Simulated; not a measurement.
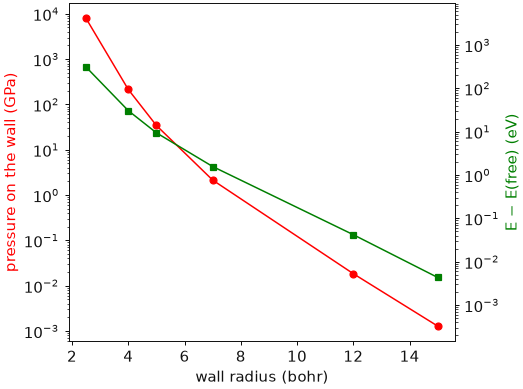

System: the neutral francium atom, configuration [Rn] 7s1. It is put inside a hard spherical wall of varying radius. The calculation used the in-house radial solver at this level: scalar-relativistic Kohn-Sham, LDA (Slater exchange, Perdew-Wang correlation), spin-unpolarised, spherical densities, point nucleus. The plot shows the pressure on the wall (left axis) and the energy above the free species (right axis).

How do pressure and energy grow as the wall closes in?

The pressure grows from 0.0013 GPa at 15 bohr through 2.1 GPa at 7 bohr to 7900 GPa at 2.5 bohr, and the energy above the free species from 0.00431 eV through 1.57 eV to 309.1 eV. The pressure is −dE/dV with V = 4πR³/3.

Cost: 7 timed runs behind this needed 0.21 to 0.25 s of wall time each (median 0.22 s), on one thread (processor not recorded).
